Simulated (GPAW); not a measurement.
# Electron transmission: Na chain with two Li atoms in line

The transmission of a Na chain with two Li atoms in line, at zero bias (PBE in GPAW, DZP basis). The grey steps count the channels that the perfect lead has open at each energy, the most that could pass. Both spins are treated alike.

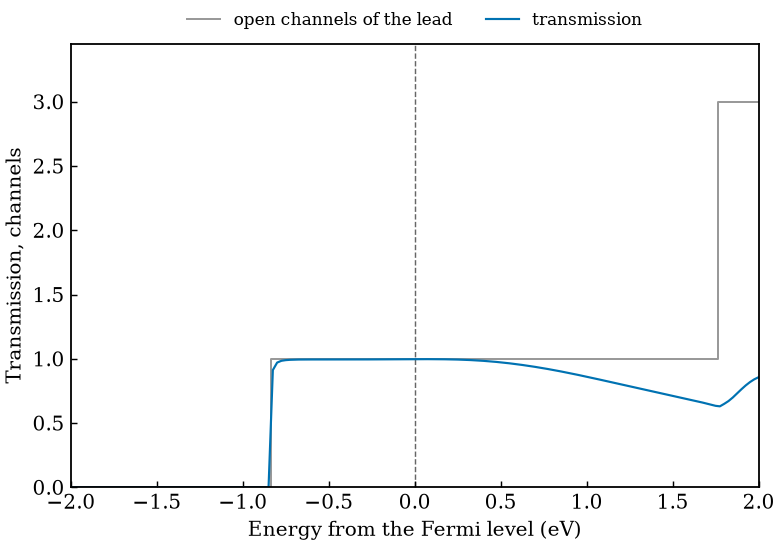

At the Fermi level the lead offers one channel for each spin, of which 0.997 gets through. That makes a conductance of 0.997 G₀ (G₀ = 2e²/h). From −0.8 to 0.6 eV over 95 % of what the lead offers passes. The leads are straight, evenly spaced chains, which a free chain of such atoms needn't be.

Values given without a source come from calculations.

The run (GPAW, transmission, PBE, LCAO, Na7Li, 16 atoms, k-mesh 1×1×2, basis dzp, transverse mesh 1×1) took 2.6 min on 1 thread of Arm Neoverse N1, shared host.
